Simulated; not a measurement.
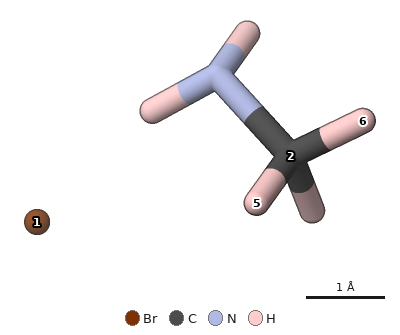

CH5BrN (charge −1), before the relaxation. A stick model, seen at a tilt.

All numbers below come from RKS PBE0-D4/def2-TZVPD.

Input file:
```yaml
crystal:
  periodic: [false, false, false]
  atoms:
    - {symbol: Br, position_ang: [1.125346, -1.756770, -2.435391]}
    - {symbol: C, position_ang: [-0.566153, 0.640624, 0.300724]}
    - {symbol: N, position_ang: [0.669015, -0.081085, 0.587212]}
    - {symbol: H, position_ang: [-1.367179, 0.033074, -0.188860]}
    - {symbol: H, position_ang: [-0.343535, 1.483046, -0.385304]}
    - {symbol: H, position_ang: [-0.986302, 1.079225, 1.232567]}
    - {symbol: H, position_ang: [1.006969, -0.511339, -0.299286]}
    - {symbol: H, position_ang: [0.461839, -0.886575, 1.188239]}
basis:
  gaussian: {orbitals: def2-TZVPD}
total_charge: -1
hamiltonian: {xc: pbe0, dispersion: d4}
relax: {f_tol: 0.005, max_steps: 200}
```

Run as
```bash
dft run in.yaml --threads 4 --pin off --events-out ev --progress --plain --max-ram 9574MiB
```

Q: Where does the relaxation end?

A: After 6 geometry steps the energy has fallen by 0.52 kcal/mol. The largest force component goes from 0.44 to 0.0042 eV/Å. The largest move after the best rigid fit is that of H4, 0.078 Å. By element the largest moves are H 0.078 Å, Br 0.076 Å, N 0.025 Å, C 0.014 Å. Some distances before and after: C2–H4 1.118 → 1.100 Å, C2–H6 1.112 → 1.096 Å, N3–H7 1.042 → 1.026 Å, C2–H5 1.109 → 1.094 Å.

The structure at the end:

```xyz
8

Br    1.0498   -1.7672   -2.4337
C    -0.5583    0.6342    0.2907
N     0.6759   -0.0638    0.6036
H    -1.3060    0.0230   -0.2366
H    -0.3353    1.4894   -0.3535
H    -1.0161    1.0279    1.2060
H     1.0276   -0.4798   -0.2659
H     0.4624   -0.8634    1.1894
```

After the run, drawn alike:

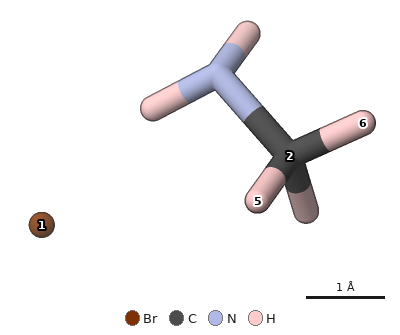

Limits of the set-up: the start holds two separate molecules, 2.5 Å apart at their closest, whose relative position is a soft coordinate.

The PBE0-D4/def2-TZVPD relaxation behind this (8 atoms in its input) took 9.5 s (wall time) on 4 threads of Intel Xeon 6975P-C. The host was shared, and the program was a development build.
